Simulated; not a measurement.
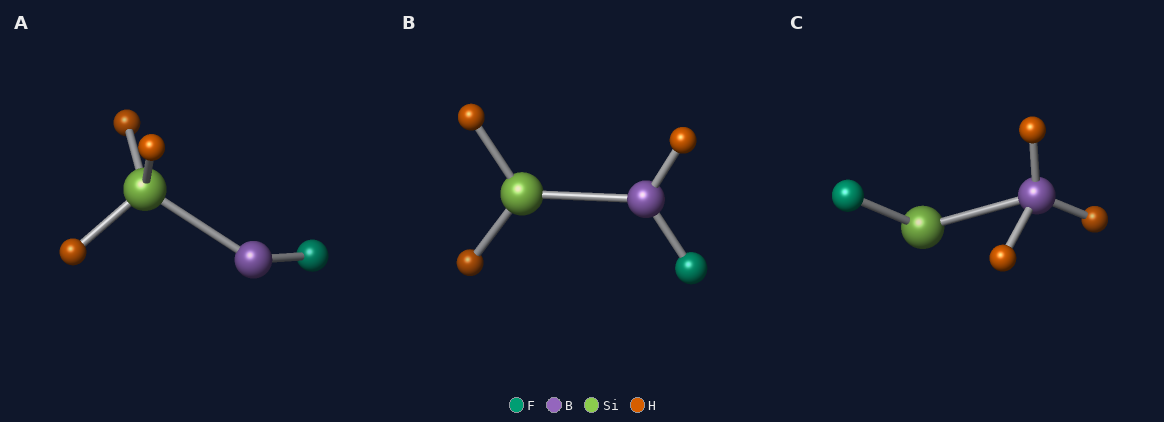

3 stationary structures of one formula. State: neutral, doublet. Geometries: PBE0-D4/def2-TZVP. Electronic energies: PBE0-D4/def2-TZVP, without zero-point energy. No frequency run is at hand to confirm each as a minimum.

**Which is lowest in energy, and by how much?**

B is lowest (Cs); C lies 0.190 eV above it (C1), A lies 0.738 eV above it (Cs).

Run times: 3 timed runs behind this (PBE0-D4/def2-TZVP; inputs of 6 atoms) needed 13 to 18 s of wall time each, on 2 threads of Arm Neoverse V1. The hosts were shared with other jobs. The program was a development build.
